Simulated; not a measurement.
Run report: CH$_{3}$BrOSi, geometry relaxation

System: CH$_{3}$BrOSi, SMILES BrC1O[SiH2]1.
Method: RHF/def2-SVP.

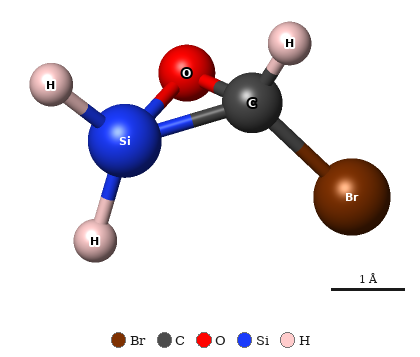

Figure 1. The input geometry (ball-and-stick view, seen at a tilt). Bond lengths as drawn: Br–C 1.97 Å, C–H 1.11 Å, C–O 1.42 Å, C–Si 1.84 Å, H–Si 1.49 Å and O–Si 1.74 Å.

**The input**
```yaml
crystal:
  periodic: [false, false, false]
  atoms:
    - { symbol: Br, position_ang: [-0.967908, -1.754572, 1.416148] }
    - { symbol: C, position_ang: [0.358819, -0.672661, 0.443101] }
    - { symbol: O, position_ang: [0.275193, -0.737849, -0.971808] }
    - { symbol: Si, position_ang: [-0.156095, 0.857814, -0.436905] }
    - { symbol: H, position_ang: [1.352216, -0.899455, 0.873144] }
    - { symbol: H, position_ang: [-1.602943, 1.21045, -0.52103] }
    - { symbol: H, position_ang: [0.802018, 1.928373, -0.84825] }
basis:
  gaussian: { orbitals: def2-SVP }
hamiltonian:
  xc: hf
output:
  forces: true
relax:
  f_tol: 0.003
  max_steps: 120
```

Run on 1 thread of Arm Neoverse V2, 112 GiB of memory available, shared host.

Launched with:
```bash
dft run input.yaml --threads 1 --pin off --max-ram 2560MiB --backend cpu --events-out ev --progress --plain --runs-dir out
```

**Log**
```
The last accepted step is kept in [file] (removed where the run ends without a failure and the disk answers)
Engine: dft, aarch64-unknown-linux-gnu
Functional definition: HF
  exchange = exact_x
  correlation = 0
968 factors; integrals over basis functions are off by at most 4.8e-4 eV
mean field evaluation 1: about -80959.0017 eV, gradient 3.2e1 eV
mean field evaluation 2: about -80959.0440 eV, gradient 3.2e1 eV
mean field evaluation 4: about -80961.4766 eV, gradient 3.2e0 eV
mean field evaluation 8: about -80961.5216 eV, gradient 9.3e-2 eV
mean field -80961.52163943 eV, -2975.2810425587 hartree, gradient 1.2e-5 eV, S^2 0.000000; 0 other end points of the search recorded, 0 dependent functions left out
the calculation of the forces begins
reference -80961.52163943 eV, -2975.2810425587 hartree; 33, 33 occupied and 60, 60 virtual orbitals, 968 factors
relax step   1: F+E_penalty+E_count = -80961.52163943 eV  Δ(F+E_penalty+E_count) = +0.000e0 eV  max|allowed force component| = 1.379e0 eV/Å  Δτ_max = 0.0000 Å  (35 SCF iters, accepted)
these checks for a lower state are left out or cut short: starts, cluster_reference, orbital_swaps, neighbouring_geometries, increment
968 factors; integrals over basis functions are off by at most 4.1e-4 eV
mean field evaluation 16: about -80961.6046 eV, gradient 1.4e-4 eV
mean field -80961.60461263 eV, -2975.2840917674 hartree, gradient 1.9e-5 eV, S^2 0.000000; 0 other end points of the search recorded, 0 dependent functions left out
the calculation of the forces begins
reference -80961.60461263 eV, -2975.2840917674 hartree; 33, 33 occupied and 60, 60 virtual orbitals, 968 factors
relax step   2: F+E_penalty+E_count = -80961.60461263 eV  Δ(F+E_penalty+E_count) = -8.297e-2 eV  max|allowed force component| = 1.099e0 eV/Å  Δτ_max = 0.0398 Å  (33 SCF iters, accepted)
these checks for a lower state are left out or cut short: starts, cluster_reference, orbital_swaps, neighbouring_geometries, increment
968 factors; integrals over basis functions are off by at most 3.7e-4 eV
mean field -80961.63114223 eV, -2975.2850667123 hartree, gradient 1.5e-5 eV, S^2 0.000000; 0 other end points of the search recorded, 0 dependent functions left out
the calculation of the forces begins
reference -80961.63114223 eV, -2975.2850667123 hartree; 33, 33 occupied and 60, 60 virtual orbitals, 968 factors
relax step   3: F+E_penalty+E_count = -80961.63114223 eV  Δ(F+E_penalty+E_count) = -2.653e-2 eV  max|allowed force component| = 1.720e-1 eV/Å  Δτ_max = 0.0329 Å  (34 SCF iters, accepted)
these checks for a lower state are left out or cut short: starts, cluster_reference, orbital_swaps, neighbouring_geometries, increment
968 factors; integrals over basis functions are off by at most 3.8e-4 eV
mean field evaluation 32: about -80961.6331 eV, gradient 1.3e-5 eV
mean field -80961.63312885 eV, -2975.2851397193 hartree, gradient 1.3e-5 eV, S^2 0.000000; 0 other end points of the search recorded, 0 dependent functions left out
the calculation of the forces begins
reference -80961.63312885 eV, -2975.2851397193 hartree; 33, 33 occupied and 60, 60 virtual orbitals, 968 factors
relax step   4: F+E_penalty+E_count = -80961.63312885 eV  Δ(F+E_penalty+E_count) = -1.987e-3 eV  max|allowed force component| = 1.384e-1 eV/Å  Δτ_max = 0.0098 Å  (27 SCF iters, accepted)
these checks for a lower state are left out or cut short: starts, cluster_reference, orbital_swaps, neighbouring_geometries, increment
968 factors; integrals over basis functions are off by at most 3.8e-4 eV
mean field -80961.63330199 eV, -2975.2851460820 hartree, gradient 1.2e-5 eV, S^2 0.000000; 0 other end points of the search recorded, 0 dependent functions left out
the calculation of the forces begins
reference -80961.63330199 eV, -2975.2851460820 hartree; 33, 33 occupied and 60, 60 virtual orbitals, 968 factors
relax step   5: F+E_penalty+E_count = -80961.63330199 eV  Δ(F+E_penalty+E_count) = -1.731e-4 eV  max|allowed force component| = 9.754e-2 eV/Å  Δτ_max = 0.0044 Å  (27 SCF iters, accepted)
these checks for a lower state are left out or cut short: starts, cluster_reference, orbital_swaps, neighbouring_geometries, increment
968 factors; integrals over basis functions are off by at most 3.8e-4 eV
mean field -80961.63373563 eV, -2975.2851620180 hartree, gradient 1.3e-5 eV, S^2 0.000000; 0 other end points of the search recorded, 0 dependent functions left out
the calculation of the forces begins
reference -80961.63373563 eV, -2975.2851620180 hartree; 33, 33 occupied and 60, 60 virtual orbitals, 968 factors
relax step   6: F+E_penalty+E_count = -80961.63373563 eV  Δ(F+E_penalty+E_count) = -4.336e-4 eV  max|allowed force component| = 2.348e-2 eV/Å  Δτ_max = 0.0054 Å  (27 SCF iters, accepted)
these checks for a lower state are left out or cut short: starts, cluster_reference, orbital_swaps, neighbouring_geometries, increment
968 factors; integrals over basis functions are off by at most 3.8e-4 eV
mean field -80961.63371886 eV, -2975.2851614019 hartree, gradient 2.6e-5 eV, S^2 0.000000; 0 other end points of the search recorded, 0 dependent functions left out
the calculation of the forces begins
reference -80961.63371886 eV, -2975.2851614019 hartree; 33, 33 occupied and 60, 60 virtual orbitals, 968 factors
relax step   7: F+E_penalty+E_count = -80961.63371886 eV  Δ(F+E_penalty+E_count) = +1.677e-5 eV  max|allowed force component| = 1.944e-2 eV/Å  Δτ_max = 0.0027 Å  (26 SCF iters, rejected (line search))
these checks for a lower state are left out or cut short: starts, cluster_reference, orbital_swaps, neighbouring_geometries, increment
968 factors; integrals over basis functions are off by at most 3.8e-4 eV
mean field -80961.63376417 eV, -2975.2851630667 hartree, gradient 1.6e-5 eV, S^2 0.000000; 0 other end points of the search recorded, 0 dependent functions left out
the calculation of the forces begins
reference -80961.63376417 eV, -2975.2851630667 hartree; 33, 33 occupied and 60, 60 virtual orbitals, 968 factors
relax step   8: F+E_penalty+E_count = -80961.63376417 eV  Δ(F+E_penalty+E_count) = -2.854e-5 eV  max|allowed force component| = 2.698e-3 eV/Å  Δτ_max = 0.0013 Å  (26 SCF iters, accepted)
968 factors; integrals over basis functions are off by at most 3.8e-4 eV
mean field evaluation 64: about -80961.6299 eV, gradient 6.0e-1 eV
```

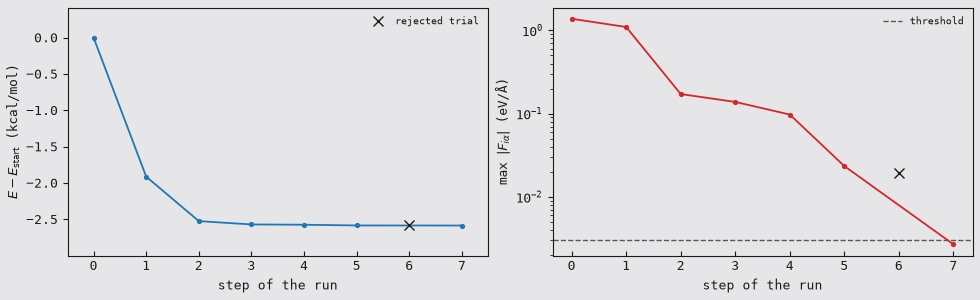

Figure 2. Progress of the relaxation, step by step (the first geometry is step 0 here and step 1 in the log).

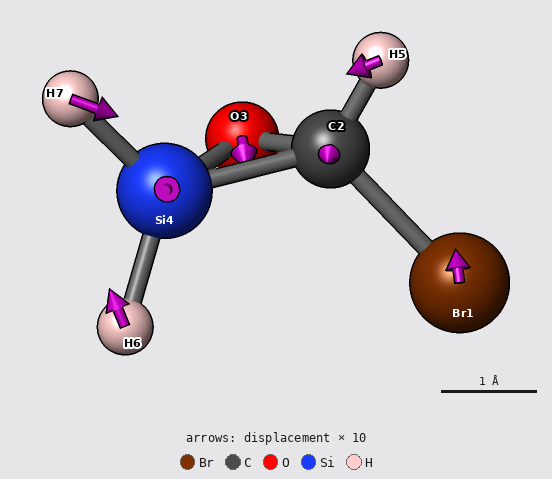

Figure 3. The starting structure with the displacements as pink arrows, magnified 10 times (ball-and-stick view, seen at a tilt). The two geometries are laid on each other by the best rigid fit. After 7 geometry steps the energy has fallen by 2.59 kcal/mol. The largest force component goes from 1.4 to 0.0027 eV/Å. The line search rejected the trial step at point 6 (counted from 0) and went back. H7 moves most after the best rigid fit: 0.055 Å. By element the largest moves are H 0.055 Å, O 0.043 Å, Si 0.041 Å, Br 0.037 Å, C 0.029 Å. Among the contacts that change: O3–Si4 1.737 → 1.669 Å, Br1–C2 1.969 → 1.936 Å, Si4–H7 1.494 → 1.466 Å, Si4–H6 1.492 → 1.464 Å. Among the angles that change: O3–Si4–H7 114.5° → 116.8°, O3–C2–Si4 62.9° → 60.9°. (Atoms are counted from 1 in the order of the input.)

```
mean field -80961.63376417 eV, -2975.2851630667 hartree, gradient 1.6e-5 eV, S^2 0.000000; 1 other end points of the search recorded, 0 dependent functions left out
the calculation of the forces begins
reference -80961.63376417 eV, -2975.2851630667 hartree; 33, 33 occupied and 60, 60 virtual orbitals, 968 factors
Total energy: -80961.63376417 eV, -2975.2851630667 hartree
Atom 0 at    -0.932686    -1.756644     1.403928 Å, force     0.001222     0.000230    -0.000274 eV/Å
Atom 1 at     0.347055    -0.652038     0.460574 Å, force    -0.000671     0.002390    -0.001979 eV/Å
Atom 2 at     0.245243    -0.721451    -0.944944 Å, force     0.000190    -0.000580     0.001361 eV/Å
Atom 3 at    -0.156170     0.825107    -0.461779 Å, force    -0.001219    -0.002698     0.001640 eV/Å
Atom 4 at     1.334107    -0.877034     0.844534 Å, force    -0.000288    -0.000108    -0.000524 eV/Å
Atom 5 at    -1.563099     1.221492    -0.538246 Å, force     0.000386     0.001175    -0.000961 eV/Å
Atom 6 at     0.786849     1.892666    -0.809667 Å, force     0.000380    -0.000410     0.000737 eV/Å
Dipole moment:     0.128473     0.701677    -0.016004 e Å
```

**Trajectory as extended XYZ (Å, eV, eV/Å), 8 frames, from step=1 to step=8**
```
7
Properties=species:S:1:pos:R:3:forces:R:3 step=1 energy=-80961.52164
Br   -0.9679   -1.7546    1.4161    0.3406   0.2346  -0.3304
C     0.3588   -0.6727    0.4431    0.2991   0.1653  -0.2533
O     0.2752   -0.7378   -0.9718   -0.3934   1.2860   1.2933
Si   -0.1561    0.8578   -0.4369    0.3091  -1.3787  -0.6014
H     1.3522   -0.8995    0.8731   -0.7379   0.1146  -0.4102
H    -1.6029    1.2105   -0.5210    0.5879  -0.0548   0.0460
H     0.8020    1.9284   -0.8482   -0.4056  -0.3670   0.2559
7
Properties=species:S:1:pos:R:3:forces:R:3 step=2 energy=-80961.60461
Br   -0.9447   -1.7493    1.3960    0.0851   0.0838   0.0341
C     0.3592   -0.6498    0.4554   -0.1057  -0.0995  -0.1231
O     0.2492   -0.7479   -0.9433   -0.1387   1.0990   0.3350
Si   -0.1585    0.8426   -0.4585    0.2757  -1.0900  -0.1718
H     1.3432   -0.8891    0.8523   -0.1509   0.0865  -0.0671
H    -1.5754    1.2169   -0.5308    0.1070   0.0013  -0.0044
H     0.7882    1.9087   -0.8167   -0.0725  -0.0812  -0.0028
7
Properties=species:S:1:pos:R:3:forces:R:3 step=3 energy=-80961.63114
Br   -0.9406   -1.7415    1.4031    0.0052  -0.0416  -0.0188
C     0.3538   -0.6546    0.4528   -0.1198   0.0973   0.1720
O     0.2530   -0.7152   -0.9454   -0.0186  -0.1056  -0.1554
Si   -0.1564    0.8275   -0.4559    0.0674  -0.0706  -0.0052
H     1.3333   -0.8850    0.8446    0.1124  -0.0240   0.0157
H    -1.5613    1.2095   -0.5338   -0.1127   0.0473   0.0056
H     0.7795    1.8915   -0.8109    0.0661   0.0971  -0.0139
7
Properties=species:S:1:pos:R:3:forces:R:3 step=4 energy=-80961.63313
Br   -0.9380   -1.7508    1.4015    0.0190   0.0067  -0.0105
C     0.3513   -0.6516    0.4566   -0.0514  -0.0044   0.1384
O     0.2489   -0.7199   -0.9434   -0.0015  -0.0004  -0.1085
Si   -0.1555    0.8275   -0.4601    0.0162  -0.0441  -0.0013
H     1.3341   -0.8825    0.8469    0.0240   0.0061  -0.0129
H    -1.5640    1.2150   -0.5333   -0.0140   0.0189  -0.0036
H     0.7845    1.8944   -0.8137    0.0077   0.0172  -0.0017
7
Properties=species:S:1:pos:R:3:forces:R:3 step=5 energy=-80961.63330
Br   -0.9337   -1.7513    1.4021   -0.0387  -0.0478   0.0236
C     0.3483   -0.6543    0.4581    0.0140   0.0975   0.0590
O     0.2477   -0.7202   -0.9438   -0.0174  -0.0069  -0.0861
Si   -0.1563    0.8269   -0.4599    0.0318  -0.0692   0.0105
H     1.3336   -0.8796    0.8455    0.0174  -0.0017  -0.0059
H    -1.5641    1.2177   -0.5362   -0.0109   0.0133  -0.0019
H     0.7860    1.8930   -0.8113    0.0039   0.0147   0.0009
7
Properties=species:S:1:pos:R:3:forces:R:3 step=6 energy=-80961.63374
Br   -0.9329   -1.7565    1.4031   -0.0035  -0.0043   0.0056
C     0.3474   -0.6525    0.4604   -0.0014   0.0210   0.0148
O     0.2452   -0.7213   -0.9441    0.0036   0.0000  -0.0235
Si   -0.1560    0.8258   -0.4613   -0.0013  -0.0173   0.0055
H     1.3342   -0.8776    0.8452   -0.0010  -0.0004  -0.0049
H    -1.5633    1.2211   -0.5379    0.0039   0.0025  -0.0001
H     0.7868    1.8931   -0.8109   -0.0004  -0.0016   0.0026
7
Properties=species:S:1:pos:R:3:forces:R:3 step=7 energy=-80961.63372 accepted=F
Br   -0.9330   -1.7560    1.4047    0.0004  -0.0006  -0.0007
C     0.3468   -0.6515    0.4612    0.0190  -0.0124  -0.0109
O     0.2462   -0.7212   -0.9443   -0.0194   0.0093  -0.0035
Si   -0.1563    0.8254   -0.4614    0.0065  -0.0087  -0.0050
H     1.3343   -0.8785    0.8427   -0.0051   0.0091   0.0180
H    -1.5633    1.2209   -0.5393   -0.0019   0.0022   0.0006
H     0.7865    1.8931   -0.8091    0.0006   0.0012   0.0014
7
Properties=species:S:1:pos:R:3:forces:R:3 step=8 energy=-80961.63376
Br   -0.9327   -1.7566    1.4039    0.0012   0.0002  -0.0003
C     0.3471   -0.6520    0.4606   -0.0007   0.0024  -0.0020
O     0.2452   -0.7215   -0.9449    0.0002  -0.0006   0.0014
Si   -0.1562    0.8251   -0.4618   -0.0012  -0.0027   0.0016
H     1.3341   -0.8770    0.8445   -0.0003  -0.0001  -0.0005
H    -1.5631    1.2215   -0.5382    0.0004   0.0012  -0.0010
H     0.7868    1.8927   -0.8097    0.0004  -0.0004   0.0007
```

**Results in brief**

- outcome: converged
- total energy: −80961.6338 eV
- mean-field energy: −80961.6338 eV
- largest force (length of the vector) at the end: 0.003 eV/Å
- wall time: 19 s
- peak memory: 0.18 GiB
